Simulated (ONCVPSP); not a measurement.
# Pseudopotential generation, with input and output: B

System: boron (B, Z = 5), core none, reference valence 1s2 2s2 2p1, valence charge 5.
Method: ONCV potential, PBE, scalar-relativistic, made with ONCVPSP 4.0.1.

### The input
```
# ATOM AND REFERENCE CONFIGURATION
# atsym  z   nc   nv     iexc    psfile
  B 5.00    0    3        4      upf
#
#   n    l    f
    1    0    2.00
    2    0    2.00
    2    1    1.00
#
# PSEUDOPOTENTIAL AND OPTIMIZATION
# lmax
    1
#
#   l,   rc,      ep,       ncon, nbas, qcut
    0    0.65    0.00    5    8   15.40
    1    3.05    0.00    5    9    5.20
#
# LOCAL POTENTIAL
# lloc, lpopt,  rc(5),   dvloc0
    4    5    0.45    6.00
#
# VANDERBILT-KLEINMAN-BYLANDER PROJECTORs
# l, nproj, debl
    0    2    0.50
    1    2    3.00
#
# MODEL CORE CHARGE
# icmod, fcfact, rcfact
    0    0.00    0.00
#
# LOG DERIVATIVE ANALYSIS
# epsh1, epsh2, depsh
   -8.00    5.00    0.04
#
# OUTPUT GRID
# rlmax, drl
    6.00    0.01
#
# TEST CONFIGURATIONS
# ncnf
    4
# nvcnf
#   n    l    f
    3
    1    0    2.00
    2    0    2.00
    2    1    0.00
#
    3
    1    0    2.00
    2    0    1.00
    2    1    0.00
#
    3
    1    0    2.00
    2    0    0.00
    2    1    0.00
#
    3
    1    0    2.00
    2    0    1.00
    2    1    2.00
#
```

Launched with:
```bash
oncvpsp.x < B.dat > B.out
```

### Log (extracts)
```
ONCVPSP  (Optimized Norm-Conservinng Vanderbilt PSeudopotential)
scalar-relativistic version 4.0.1

#   n    l    f        energy (Ha)
    1    0    2.00    -6.6365639E+00
    2    0    2.00    -3.4702672E-01
    2    1    1.00    -1.3254806E-01

Reference configufation results
  iterations    23
  all-electron total energy (Ha)   -2.46031956D+01

Begin loop to  construct optimized pseudo wave functions
and semi-local pseudopoentials for all angular momenta

Calculating optimized projector #   1

 for l=   0

    Fraction of norm inside rc  0.930067
    Optimizing pswf for qcut=  15.42 a_B^-1,  ecut= 118.91 Ha
    Residual kinetic energy error=  2.79D-03 Ha

    Energy error per electron        Cutoff
         Ha          eV             Ha
         0.01000     0.27211      103.36
         0.00100     0.02721      195.21
         0.00010     0.00272      376.67
         0.00001     0.00027      430.64

Calculating optimized projector #   2

 for l=   0

    Fraction of norm inside rc  0.026405
    Optimizing pswf for qcut=  15.42 a_B^-1,  ecut= 118.91 Ha
    Residual kinetic energy error=  4.14D-04 Ha

    Energy error per electron        Cutoff
         Ha          eV             Ha
         0.01000     0.27211       74.92
         0.00100     0.02721      106.96
         0.00010     0.00272      185.80
         0.00001     0.00027      398.45

   Wellstate for l =  1  n =  6
     eigenvalue =   2.8675
     asymptotic potential =   3.3675
     half-point radius =  5.4616

Calculating optimized projector #   1

 for l=   1

    Fraction of norm inside rc  0.773955
    Optimizing pswf for qcut=   5.20 a_B^-1,  ecut=  13.54 Ha
    Residual kinetic energy error=  6.46D-08 Ha

    Energy error per electron        Cutoff
         Ha          eV             Ha
         0.01000     0.27211        5.28
         0.00100     0.02721        7.62
         0.00010     0.00272        9.48
         0.00001     0.00027       10.90

Calculating optimized projector #   2

 for l=   1

    Fraction of norm inside rc  0.202945
    Optimizing pswf for qcut=   5.20 a_B^-1,  ecut=  13.54 Ha
    Residual kinetic energy error=  3.24D-05 Ha

    Energy error per electron        Cutoff
         Ha          eV             Ha
         0.01000     0.27211        9.22
         0.00100     0.02721       11.13
         0.00010     0.00272       13.07
         0.00001     0.00027       24.28

Construct Vanderbilt / Kleinmman-Bylander projectors

B matrix Hermiticity error, ll=   0
   1   2    4.5098E-04

  Orthonormal projector coefficients -2.0989E+01 -7.1176E+00

B matrix Hermiticity error, ll=   1
   1   2   -1.1588E-05

  Orthonormal projector coefficients -6.9395E+01 -5.0820E-01

Pseudoatom total energy  -24.219807

Diagnostic tests using Vanderbilt-Kleinman-Bylander pseudopotentials
  1 or more projectors used as specified by nproj input data

   l    rcore       rmatch      e in        delta e   norm test  slope test

   0   0.6518857   0.6716784  -6.6365639  -0.0000001   1.0001840   1.0001666
   0   0.6518857   0.6716784  -0.3470267   0.0000133   1.0000623   1.0000565

   1   3.0510582   3.1436949  -0.1325481  -0.0000002   0.9999972   0.9999997
   1   3.0510582   3.1436949   2.8674519   0.0000294   0.9999919   0.9999919

 Testing for bound ghosts
   n   l    E NL Schr. Eq   E Basis Diag.   E Cutoff

   1   0       -6.636564       -6.636280    618.74
   2   0       -0.347013        0.630348    618.74

       1                      -57.506120     42.43  WARNING - GHOST(-)
   2   1       -0.132548       -0.132219     42.43

 Testing for highly-localized positive-energy ghosts
       l    <radius>/rc     E Basis Diag.   E Cutoff

Test configuration 0

   n   l     f        eae           eps        diff
   1   0  2.0000   -6.63656389   -6.63656395   -6.87D-08
   2   0  2.0000   -0.34702672   -0.34701338    1.33D-05
   2   1  1.0000   -0.13254806   -0.13254822   -1.61D-07

    Total energies and differences
      AE_ref= -2.46031956D+01  AE_tst= -2.46031956D+01  dif=  0.00D+00
      PS_ref= -2.42198070D+01  PS_tst= -2.42198070D+01  dif= -3.20D-14
      PSP excitation error=  3.20D-14

Test configuration 1

   n   l     f        eae           eps        diff
   1   0  2.0000   -7.11562878   -7.09408763    2.15D-02
   2   0  2.0000   -0.71701471   -0.71336463    3.65D-03

    Total energies and differences
      AE_ref= -2.46031956D+01  AE_tst= -2.43011379D+01  dif=  3.02D-01
      PS_ref= -2.42198070D+01  PS_tst= -2.39198159D+01  dif=  3.00D-01
      PSP excitation error=  2.07D-03

Test configuration 2

   n   l     f        eae           eps        diff
   1   0  2.0000   -7.76055369   -7.73291699    2.76D-02
   2   0  1.0000   -1.15669543   -1.15119273    5.50D-03

    Total energies and differences
      AE_ref= -2.46031956D+01  AE_tst= -2.33668887D+01  dif=  1.24D+00
      PS_ref= -2.42198070D+01  PS_tst= -2.29901324D+01  dif=  1.23D+00
      PSP excitation error=  6.63D-03

Test configuration 3

psatom: WARNING lschvkbb convergence error n,l,iter=   2   1   4
ea(ii),et,emin,emax -1.442245E-01 -1.586470E-01 -1.586470E-01 -1.586470E-01
run_config: WARNING for fully non-local PS atom, stg. 1
 WARNING no output for configuration 4

Test configuration 4

   n   l     f        eae           eps        diff
   1   0  2.0000   -6.67883813   -6.69755406   -1.87D-02
   2   0  1.0000   -0.36458281   -0.36675295   -2.17D-03
   2   1  2.0000   -0.14913075   -0.14987865   -7.48D-04

    Total energies and differences
      AE_ref= -2.46031956D+01  AE_tst= -2.43881806D+01  dif=  2.15D-01
      PS_ref= -2.42198070D+01  PS_tst= -2.40040948D+01  dif=  2.16D-01
      PSP excitation error= -6.97D-04
```

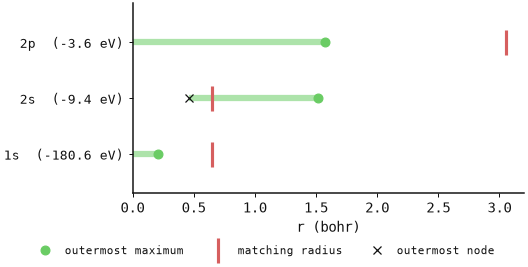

Figure 1. Outer shells of the all-electron reference atom: each bar runs from the outermost node (or the nucleus) to the outermost maximum of u(r); the tick is the radius chosen for the pseudo-wave. Shells without a tick have no pseudo-wave of their own. Levels, nodes and maxima are from ld1.x, scalar-relativistic.

- Radii against the shells: 1s: 0.65 bohr, outside the maximum; 2s: 0.65 bohr, between node and maximum; 2p: 3.05 bohr, outside the maximum.

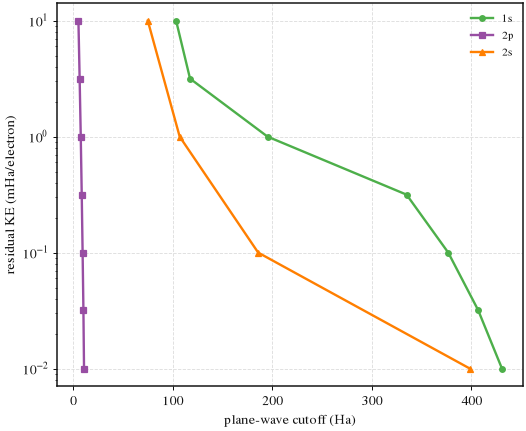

Figure 2. Residual kinetic energy of the pseudo-waves (the first of each channel, and further valence shells) beyond the plane-wave cutoff, as the generator prints it.

- Cutoffs for 1 mHa per electron: 1s: 195 Ha; 2s: 107 Ha; 2p: 7.6 Ha.
- Cutoffs for the occupied states: 195 Ha for 1 mHa and 377 Ha for 0.1 mHa per electron. The first is set by 1s.
- Hardest wave at 1 mHa per electron: 1s, with rc = 0.65 bohr and qcut = 15.4 1/bohr. The optimisation minimises, but can't always remove, the kinetic energy above qcut²/2 = 118.6 Ha, and a larger rc would as a rule soften the wave at some cost in transferability. The potential isn't sound: its ghost test gives GHOST(-) flagged for p at -1564.8 eV; no localised positive-energy state flagged.

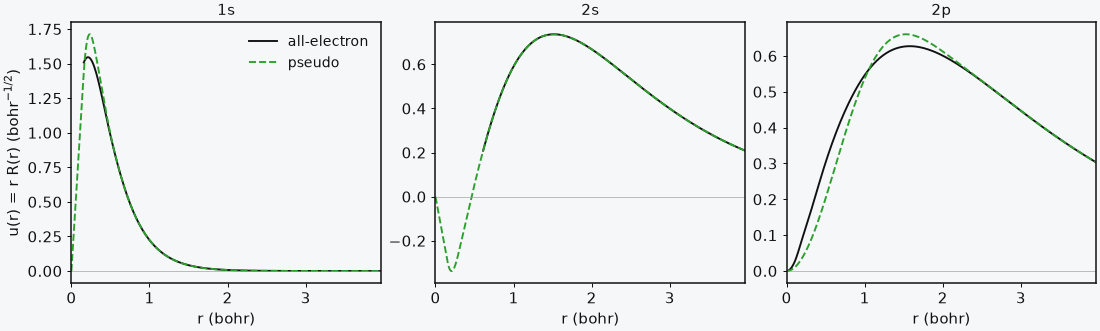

Figure 3. Pseudo-waves (dashed) against the all-electron radial functions (solid). The innermost oscillations of some all-electron curves aren't drawn. Reference configuration 1s2 2s2 2p1.

- Matching radii: 1s at 0.65 bohr; 2s at 0.65 bohr; 2p at 3.05 bohr. The curves merge smoothly, so the plot gives these only roughly.
- Nodes of the pseudo-waves: 1s has no node; 2s has a node at about 0.5 bohr; 2p has no node. A node in 2s is expected, since a lower shell of the same l is also in the valence and the two must stay orthogonal.
- Cutoffs needed: 195 Ha (loose) and 377 Ha (tight), as the cutoffs at which the residual kinetic energy of the hardest occupied pseudo-wave falls to 1 and 0.1 mHa per electron.

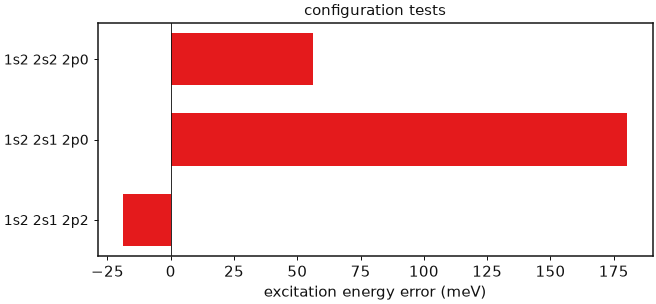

Figure 4. Errors, all-electron minus pseudo, of the energies of valence configurations relative to the unpolarised reference 1s2 2s2 2p1. Not all tests gave a result: 1 of 4 tests not solved.

- Worst configuration: 1s2 2s1 2p0 (charge +2): the error is +180 meV on an all-electron energy of +33.64 eV relative to the reference, or 0.54 %.
- Errors in meV: 1s2 2s2 2p0: +56; 1s2 2s1 2p0: +180; 1s2 2s1 2p2: -19.

### Key numbers

- outcome: generated, with a ghost state
- cutoffs needed: 195 Ha and 377 Ha (the cutoffs at which the residual kinetic energy of the hardest occupied pseudo-wave falls to 1 and 0.1 mHa per electron)
- ghost test: GHOST(-) flagged for p at -1564.8 eV; no localised positive-energy state flagged
- configuration tests: 1 of 4 tests not solved
- largest excitation error among the tests solved: +180 meV (all-electron minus pseudo) for 1s2 2s1 2p0
- range over which the phases arctan(r R′/R) at the test radius agree within 0.05 rad (a looser test near the poles than one of phase shifts): s: over the whole range computed; p: up to about 0.4 Ha; d: not judged, local potential alone; f: not judged, local potential alone
- hardware: 1 CPU thread, shared host
- wall time: 1.6 s

### Notes

The potential has a bound ghost state, so it can't be used as it stands. Warnings of the program, in the generation or the tests: psatom: WARNING lschvkbb convergence error n,l,iter= 2 1 4.
